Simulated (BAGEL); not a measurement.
# C2H3 (SMILES [CH]=C) at ROHF/def2-TZVPP (density fitting with qzvpp-jkfit)

Aim: the vertical doublet–quartet gap of C2H3 at ROHF/def2-TZVPP (density fitting with qzvpp-jkfit), from 2 runs. 

Program for the calculation: BAGEL 1.2.2.

## Step 1: The system as given

C2H3 has 5 atoms, charge 0, and is taken as a doublet. SMILES: `[CH]=C`. The coordinates come from a GFN2-xTB relaxation.

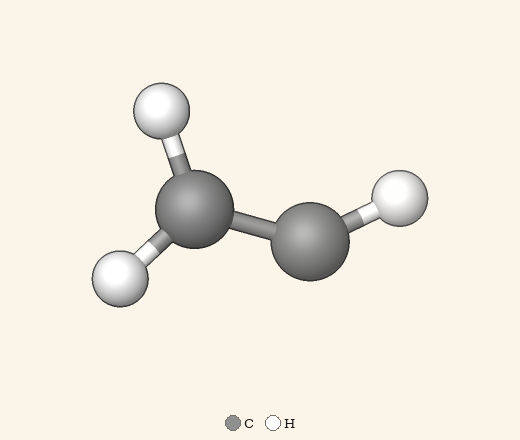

The structure, seen from a chosen angle (carbon grey, hydrogen white).

## Step 2: The energy at ROHF/def2-TZVPP (density fitting with qzvpp-jkfit)

The input, job.json:

```json
{ "bagel": [

{
  "title": "molecule",
  "basis": "tzvpp",
  "df_basis": "qzvpp-jkfit",
  "angstrom": true,
  "geometry": [
    { "atom": "C", "xyz": [       0.488520,      -0.426400,       0.565940 ] },
    { "atom": "C", "xyz": [      -0.135750,       0.376760,      -0.223760 ] },
    { "atom": "H", "xyz": [       0.488770,      -1.456780,       0.834720 ] },
    { "atom": "H", "xyz": [      -0.941450,       0.075310,      -0.899950 ] },
    { "atom": "H", "xyz": [       0.099910,       1.431120,      -0.276960 ] }
  ]
},

{
  "title": "rohf",
  "nopen": 1
},

{
  "title": "print",
  "file": "orbitals.molden",
  "orbitals": true
}

]}
```

Launch:

```console
BAGEL_NUM_THREADS=1 BAGEL job.json > job.out
```

The log of the run:

```text
* using 1 threads per process

  ===============================================================
  ===============================================================

  *** Geometry ***

  { "atom" : "C", "xyz" : [      0.923169,     -0.805779,      1.069472 ] },
  { "atom" : "C", "xyz" : [     -0.256530,      0.711973,     -0.422845 ] },
  { "atom" : "H", "xyz" : [      0.923641,     -2.752915,      1.577392 ] },
  { "atom" : "H", "xyz" : [     -1.779083,      0.142315,     -1.700659 ] },
  { "atom" : "H", "xyz" : [      0.188803,      2.704425,     -0.523379 ] },

  Number of auxiliary basis functions:      204

  Since a DF basis is specified, we compute 2- and 3-index integrals:
    o Being stored without compression. Storage requirement is 0.018 GB

  Number of basis functions:      104
  Number of electrons      :       15

    * METHOD: MOLECULE                             0.07

  *** Open-shell HF ***

  === Nuclear Repulsion ===
    28.7401585477

      * DIIS with orbital gradients will be used.

  === ROHF iteration (tzvpp) ===
      0        -77.31129666          0.03641138           0.03
      1        -77.39487143          0.01381615           0.03
      2        -77.40973692          0.00588526           0.03
      3        -77.41291893          0.00185641           0.03
      4        -77.41369466          0.00062788           0.03
      5        -77.41393261          0.00027985           0.03
      6        -77.41397295          0.00004811           0.03
      7        -77.41399778          0.00001933           0.03
      8        -77.41400013          0.00000320           0.03
      9        -77.41400100          0.00000149           0.03
     10        -77.41400111          0.00000050           0.03
     11        -77.41400116          0.00000017           0.03
     12        -77.41400119          0.00000007           0.03
     13        -77.41400119          0.00000005           0.03
     14        -77.41400119          0.00000003           0.03
     15        -77.41400119          0.00000001           0.03
     16        -77.41400119          0.00000001           0.03
    * SCF iteration converged.

    * S^2 (ROHF) is 0.7500

    * Permanent dipole moment:
           (    0.170355,     0.120980,     0.127553) a.u.

    * METHOD: ROHF                                 0.57

    * METHOD: PRINT                                0.03

  ===============================================================
```

Run time: 0.81 s. Hardware: 1 thread of Arm Neoverse V1, shared host.

## Step 3: The quartet

The input, hf.json:

```json
{ "bagel" : [

{
  "title" : "molecule",
  "basis" : "tzvpp",
  "df_basis" : "qzvpp-jkfit",
  "angstrom" : true,
  "geometry" : [
    { "atom" : "C", "xyz" : [       0.488520,      -0.426400,       0.565940 ] },
    { "atom" : "C", "xyz" : [      -0.135750,       0.376760,      -0.223760 ] },
    { "atom" : "H", "xyz" : [       0.488770,      -1.456780,       0.834720 ] },
    { "atom" : "H", "xyz" : [      -0.941450,       0.075310,      -0.899950 ] },
    { "atom" : "H", "xyz" : [       0.099910,       1.431120,      -0.276960 ] }
  ]
},

{ "title" : "rohf", "nopen" : 3 },

{ "title" : "print", "file" : "orbitals.molden", "orbitals" : true }

]}
```

Launch:

```console
BAGEL_NUM_THREADS=1 BAGEL hf.json > hf.out
```

The log of the run:

```text
* using 1 threads per process

  ===============================================================
  ===============================================================

  *** Geometry ***

  { "atom" : "C", "xyz" : [      0.923169,     -0.805779,      1.069472 ] },
  { "atom" : "C", "xyz" : [     -0.256530,      0.711973,     -0.422845 ] },
  { "atom" : "H", "xyz" : [      0.923641,     -2.752915,      1.577392 ] },
  { "atom" : "H", "xyz" : [     -1.779083,      0.142315,     -1.700659 ] },
  { "atom" : "H", "xyz" : [      0.188803,      2.704425,     -0.523379 ] },

  Number of auxiliary basis functions:      204

  Since a DF basis is specified, we compute 2- and 3-index integrals:
    o Being stored without compression. Storage requirement is 0.018 GB

  Number of basis functions:      104
  Number of electrons      :       15

    * METHOD: MOLECULE                             0.07

  *** Open-shell HF ***

  === Nuclear Repulsion ===
    28.7401585477

      * DIIS with orbital gradients will be used.

  === ROHF iteration (tzvpp) ===
      0        -77.19688589          0.03014830           0.02
      1        -77.26585488          0.00975122           0.03
      2        -77.27739607          0.00429222           0.03
      3        -77.27974729          0.00173245           0.03
      4        -77.28059424          0.00046900           0.03
      5        -77.28085428          0.00012002           0.03
      6        -77.28092378          0.00003926           0.03
      7        -77.28093610          0.00001028           0.03
      8        -77.28093913          0.00000242           0.03
      9        -77.28094018          0.00000091           0.03
     10        -77.28094021          0.00000041           0.03
     11        -77.28094023          0.00000012           0.03
     12        -77.28094024          0.00000004           0.03
     13        -77.28094024          0.00000001           0.03
     14        -77.28094024          0.00000001           0.03
    * SCF iteration converged.

    * S^2 (ROHF) is 3.7500

    * Permanent dipole moment:
           (    0.170718,     0.070119,     0.141399) a.u.

    * METHOD: ROHF                                 0.47

    * METHOD: PRINT                                0.03

  ===============================================================
```

Run time: 0.7 s. Hardware: 1 thread of Arm Neoverse V1, shared host.

## Step 4: Outcome

At ROHF/def2-TZVPP (density fitting with qzvpp-jkfit):

| quantity | value |
| --- | --- |
| doublet: total energy | -77.41400 Eh |
| doublet: dipole moment | 0.62 D |
| doublet: ⟨S²⟩ | 0.750 |
| quartet: total energy | -77.28094 Eh |
| quartet: dipole moment | 0.59 D |
| quartet: ⟨S²⟩ | 3.750 |
| vertical energy of the quartet above the doublet | 3.621 eV |

At this shape the quartet lies 3.62 eV (349 kJ/mol) above the doublet.
